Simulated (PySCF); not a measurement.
**Run report: C₆H₁₀OSn, saddle-point search (part 1 of 2)**

The run: saddle-point search of C₆H₁₀OSn. Method and program: PBE0-D3(BJ)/def2-SVP saddle search from the GFN2-xTB point and Hessian, gas phase (PySCF 2.14.0).

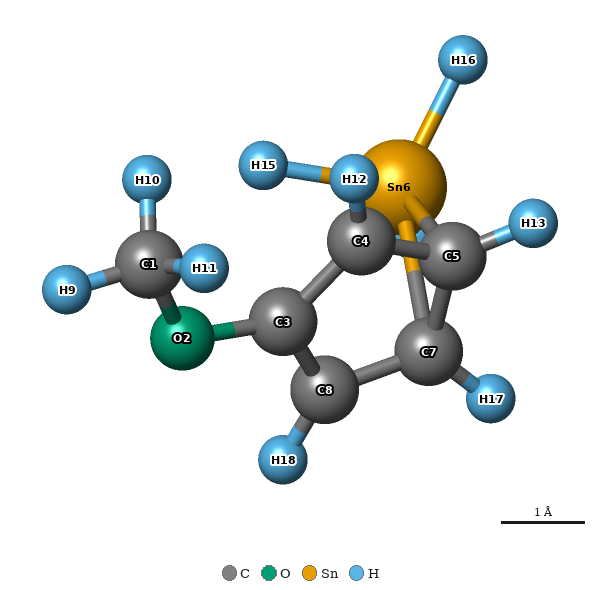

Figure 1. The starting structure (ball-and-stick view, seen at a tilt; atoms are numbered from 1 in the order of the input). Sticks mark near contacts.

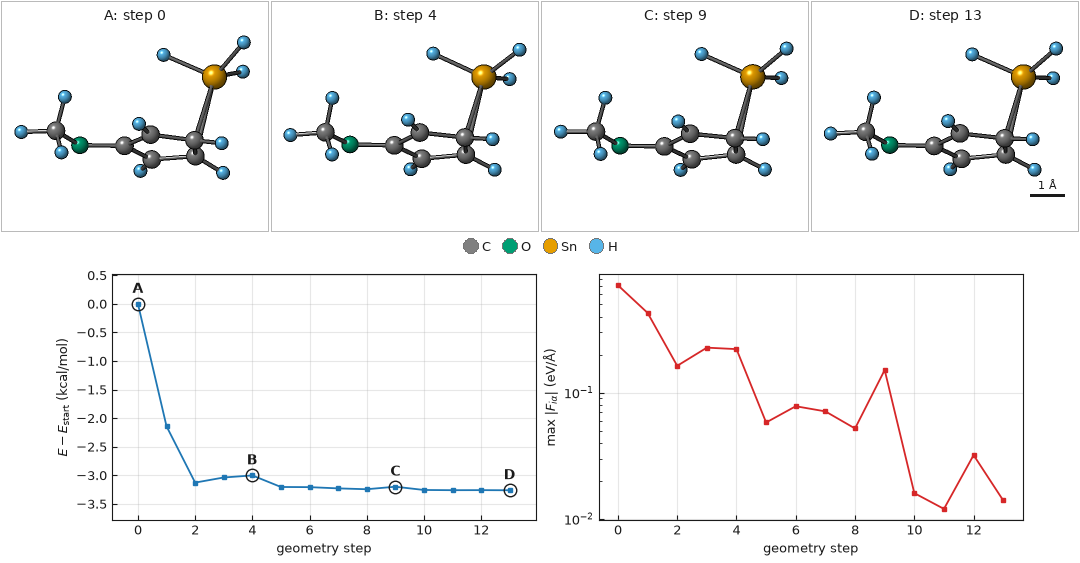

Figure 2. Frames of the saddle-point search (ball-and-stick view, seen at a tilt) above the curves, on which the letters mark them (steps are counted from 0).

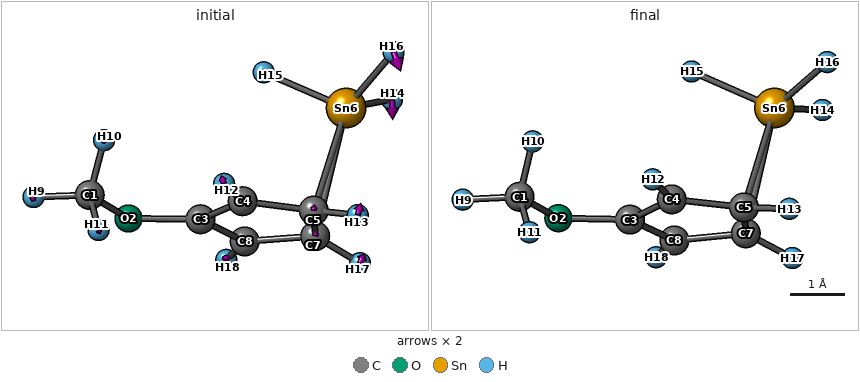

Figure 3. Before (left) and after (right) the saddle-point search, at one scale (ball-and-stick view, seen at a tilt). The pink arrows give the displacements, magnified 2 times. The atom that moves furthest after the best rigid fit is H16 (0.21 Å). Largest moves by element: H 0.21 Å, C 0.06 Å, Sn 0.03 Å, O 0.01 Å. Among the contacts that change: Sn6–C7 2.467 → 2.409 Å, C5–Sn6 2.500 → 2.444 Å, C4–C5 1.386 → 1.409 Å, C5–H13 1.075 → 1.092 Å. Among the angles that change: C7–Sn6–H16 133.1° → 125.8°, C7–Sn6–H14 103.9° → 97.4°, C5–Sn6–H16 103.0° → 96.6°. The energy falls by 3.26 kcal/mol in 13 geometry steps. Largest force component: 0.71 eV/Å at the start, 0.014 eV/Å at the end. (Atoms are counted from 1 in the order of the input.)

These pictures come from the run below.

## Input file
```
{"job": {"xc": "PBE0", "basis": "def2-SVP", "kind": "refine"}, "charge": 0, "multiplicity": 1}
C      2.899564    -0.003017     0.658030
O      1.982751    -0.939348     0.146846
C      0.813651    -0.451707    -0.325465
C      0.390920     0.882847    -0.407312
C     -0.877219     0.899061    -0.965702
Sn    -2.450097     0.116648     0.813441
C     -1.245402    -0.495828    -1.250836
C     -0.174360    -1.286984    -0.856015
H      3.756875    -0.577479     1.005055
H      2.471101     0.555548     1.496880
H      3.222983     0.701738    -0.115041
H      0.944528     1.752687    -0.108025
H     -1.358590     1.755310    -1.403253
H     -3.774385    -0.988470     0.864093
H     -1.317438    -0.369138     1.972399
H     -3.172839     1.587494     1.367835
H     -2.013714    -0.786754    -1.944973
H     -0.098330    -2.352607    -0.947958
```

The first line tells a small driver script what to run in PySCF; the rest is the geometry in Å.

Launched with:
```bash
OMP_NUM_THREADS=1 python <driver script> task.json out
```

## What the program printed
```
step      E/eV     max force
  0    -14245.72687   0.8235
  1    -14245.81975   0.4681
  2    -14245.86246   0.1930
  3    -14245.85857   0.2577
  4    -14245.85701   0.2464
  5    -14245.86578   0.0647
  6    -14245.86590   0.0828
  7    -14245.86684   0.0714
  8    -14245.86749   0.0573
  9    -14245.86557   0.1519
 10    -14245.86805   0.0189
 11    -14245.86821   0.0155
 12    -14245.86817   0.0321
 13    -14245.86827   0.0142
```

## Trajectory as extended XYZ (Å, eV, eV/Å), 14 frames, from step=0 to step=13
```
18
Properties=species:S:1:pos:R:3:forces:R:3 step=0 energy=-14245.72687
C     2.8996   -0.0030    0.6580   -0.3680  -0.4010  -0.2050
O     1.9828   -0.9393    0.1468   -0.3550   0.2900  -0.0160
C     0.8137   -0.4517   -0.3255    0.7080  -0.3570  -0.0440
C     0.3909    0.8828   -0.4073    0.5490   0.1050   0.3030
C    -0.8772    0.8991   -0.9657   -0.6850  -0.4570  -0.0100
Sn   -2.4501    0.1166    0.8134   -0.0250   0.0530   0.0670
C    -1.2454   -0.4958   -1.2508   -0.2400   0.6330   0.2260
C    -0.1744   -1.2870   -0.8560    0.3360  -0.2840   0.1700
H     3.7569   -0.5775    1.0051    0.2810  -0.0890   0.1190
H     2.4711    0.5555    1.4969   -0.0880   0.1770   0.2380
H     3.2230    0.7017   -0.1150    0.1130   0.2200  -0.1980
H     0.9445    1.7527   -0.1080    0.2740   0.4470   0.2390
H    -1.3586    1.7553   -1.4033   -0.3440   0.4920  -0.1710
H    -3.7744   -0.9885    0.8641   -0.0190  -0.0890  -0.2720
H    -1.3174   -0.3691    1.9724    0.3120  -0.0890   0.0690
H    -3.1728    1.5875    1.3678    0.0480   0.1430  -0.2330
H    -2.0137   -0.7868   -1.9450   -0.5270  -0.1650  -0.3160
H    -0.0983   -2.3526   -0.9480    0.0280  -0.6290   0.0330
18
Properties=species:S:1:pos:R:3:forces:R:3 step=1 energy=-14245.81975
C     2.9058   -0.0037    0.6389   -0.1540  -0.1920  -0.0870
O     1.9991   -0.9458    0.1308   -0.2400   0.1660  -0.0370
C     0.8279   -0.4633   -0.3349    0.4280  -0.1820   0.0530
C     0.4029    0.8753   -0.3865    0.2270   0.1120   0.1350
C    -0.8861    0.8960   -0.9250   -0.2980  -0.2210  -0.0470
Sn   -2.4469    0.1129    0.8276   -0.0820   0.0450   0.0510
C    -1.2577   -0.4945   -1.2177   -0.0760   0.3020   0.0620
C    -0.1724   -1.2981   -0.8478    0.1030  -0.1770   0.0510
H     3.7813   -0.5612    0.9825    0.1300  -0.0530   0.0510
H     2.4758    0.5507    1.4866   -0.0350   0.0810   0.1100
H     3.2182    0.7157   -0.1329    0.0490   0.0970  -0.0920
H     0.9620    1.7461   -0.0756    0.1280   0.2270   0.1430
H    -1.3714    1.7637   -1.3563   -0.2110   0.2340  -0.0380
H    -3.7805   -0.9913    0.7838    0.0800  -0.0250  -0.1550
H    -1.3157   -0.3619    2.0055    0.1340  -0.0350   0.0090
H    -3.1989    1.6116    1.2743    0.1010   0.0150  -0.1470
H    -2.0398   -0.7802   -1.9122   -0.2910  -0.0780  -0.1030
H    -0.1036   -2.3720   -0.9412    0.0080  -0.3170   0.0410
18
Properties=species:S:1:pos:R:3:forces:R:3 step=2 energy=-14245.86246
C     2.9080   -0.0102    0.6313   -0.0690  -0.0680  -0.0330
O     1.9932   -0.9459    0.1321   -0.0760   0.0750  -0.0100
C     0.8270   -0.4611   -0.3350    0.1630  -0.0980   0.0330
C     0.3998    0.8802   -0.3735    0.1000   0.0670   0.0580
C    -0.9001    0.8984   -0.9054   -0.1020  -0.0710  -0.0930
Sn   -2.4284    0.1093    0.8254   -0.0440   0.0330  -0.0080
C    -1.2705   -0.4904   -1.2005   -0.0050   0.1240  -0.0580
C    -0.1783   -1.3002   -0.8389    0.0260  -0.0590   0.0130
H     3.7931   -0.5683    0.9582    0.0430  -0.0220   0.0150
H     2.4930    0.5414    1.4924   -0.0050   0.0290   0.0370
H     3.2086    0.7186   -0.1407    0.0210   0.0290  -0.0310
H     0.9545    1.7515   -0.0390    0.0320   0.0740   0.0500
H    -1.4085    1.7726   -1.3109   -0.0650   0.0580   0.0040
H    -3.7246   -1.0162    0.7047   -0.0500  -0.0580  -0.0470
H    -1.2994   -0.3430    2.0058    0.1230  -0.0460   0.0860
H    -3.1716    1.6234    1.1794   -0.0120   0.0640  -0.0250
H    -2.0793   -0.7786   -1.8722   -0.0850  -0.0260  -0.0110
H    -0.1164   -2.3814   -0.9132    0.0030  -0.1070   0.0200
18
Properties=species:S:1:pos:R:3:forces:R:3 step=3 energy=-14245.85857
C     2.9176   -0.0252    0.6241   -0.0140  -0.0060   0.0130
O     1.9821   -0.9501    0.1468    0.0410   0.0010   0.0230
C     0.8252   -0.4580   -0.3266   -0.0230   0.0160  -0.0240
C     0.4010    0.8866   -0.3618    0.0950  -0.0010   0.0390
C    -0.8969    0.9053   -0.9080   -0.1290   0.0630   0.0460
Sn   -2.4314    0.1162    0.8271   -0.0450   0.0240   0.0600
C    -1.2628   -0.4792   -1.2153   -0.1730  -0.0070   0.0300
C    -0.1813   -1.2963   -0.8400    0.0760  -0.0270   0.0280
H     3.8090   -0.5922    0.9243   -0.0200   0.0100   0.0000
H     2.5330    0.5284    1.5009    0.0080  -0.0060  -0.0230
H     3.2032    0.7049   -0.1545    0.0030  -0.0030   0.0040
H     0.9465    1.7562    0.0012   -0.0090  -0.0180  -0.0210
H    -1.4206    1.7859   -1.2872    0.0340  -0.0260  -0.0230
H    -3.6849   -1.0845    0.6789    0.1280   0.1510   0.0390
H    -1.2691   -0.2803    2.0322   -0.1540   0.0430  -0.1500
H    -3.2464    1.6352    1.1140    0.1200  -0.2270  -0.0220
H    -2.0977   -0.7712   -1.8581    0.0600   0.0070  -0.0020
H    -0.1265   -2.3818   -0.8979    0.0030   0.0050  -0.0170
18
Properties=species:S:1:pos:R:3:forces:R:3 step=4 energy=-14245.85701
C     2.9221   -0.0336    0.6201   -0.0320   0.0070   0.0090
O     1.9676   -0.9523    0.1695   -0.0100   0.0400  -0.0160
C     0.8149   -0.4521   -0.3119    0.0690  -0.0240   0.0370
C     0.3905    0.8886   -0.3406   -0.0660   0.0340  -0.0180
C    -0.9154    0.9098   -0.8860    0.1320  -0.1210  -0.0570
Sn   -2.4284    0.1267    0.8166    0.0640  -0.0460  -0.0100
C    -1.2713   -0.4765   -1.2119    0.1610   0.0460  -0.0190
C    -0.1867   -1.2903   -0.8362   -0.0630   0.0260  -0.0230
H     3.8044   -0.6102    0.9260    0.0070  -0.0050   0.0100
H     2.5576    0.5476    1.4877   -0.0090  -0.0150  -0.0270
H     3.2165    0.6728   -0.1767   -0.0050   0.0080  -0.0030
H     0.9323    1.7589    0.0244    0.0080  -0.0100   0.0030
H    -1.4161    1.7872   -1.2948   -0.0500   0.0550  -0.0240
H    -3.6307   -1.0847    0.6863   -0.1550  -0.1290  -0.0230
H    -1.2714   -0.2386    1.9955    0.1030  -0.0530   0.1460
H    -3.2684    1.5868    1.1058   -0.1000   0.2210   0.0430
H    -2.0905   -0.7657   -1.8705   -0.0590  -0.0200  -0.0210
H    -0.1270   -2.3746   -0.9033    0.0050  -0.0120  -0.0070
18
Properties=species:S:1:pos:R:3:forces:R:3 step=5 energy=-14245.86578
C     2.9128   -0.0203    0.6256   -0.0350   0.0300   0.0030
O     1.9619   -0.9461    0.1804    0.0250   0.0580   0.0010
C     0.8131   -0.4518   -0.3141    0.0380  -0.0260   0.0200
C     0.3896    0.8922   -0.3547    0.0020   0.0260  -0.0140
C    -0.9086    0.9103   -0.9053    0.0280   0.0030  -0.0370
Sn   -2.4222    0.1035    0.8224   -0.0090  -0.0560   0.0220
C    -1.2728   -0.4757   -1.2125    0.0300   0.0020  -0.0220
C    -0.1869   -1.2904   -0.8342   -0.0080  -0.0130  -0.0210
H     3.7745   -0.5952    0.9873    0.0210  -0.0020   0.0080
H     2.5263    0.6029    1.4548    0.0060  -0.0470  -0.0440
H     3.2457    0.6490   -0.1896   -0.0250  -0.0170   0.0240
H     0.9351    1.7645    0.0006   -0.0020  -0.0130   0.0020
H    -1.4207    1.7877   -1.3047   -0.0100   0.0010   0.0120
H    -3.6910   -1.0606    0.6797    0.0010   0.0170   0.0050
H    -1.2478   -0.3340    1.9771   -0.0200  -0.0060   0.0210
H    -3.1944    1.6061    1.1655   -0.0200   0.0420   0.0070
H    -2.0870   -0.7669   -1.8791   -0.0200  -0.0010   0.0080
H    -0.1276   -2.3752   -0.8991   -0.0030   0.0010   0.0060
```

Time and hardware: the PySCF run behind this (18 atoms in its input) took 4.9 min (wall time) on one thread of Arm Neoverse V2, with a peak memory of 0.73 GiB. The host was shared with other jobs, which can slow a run.
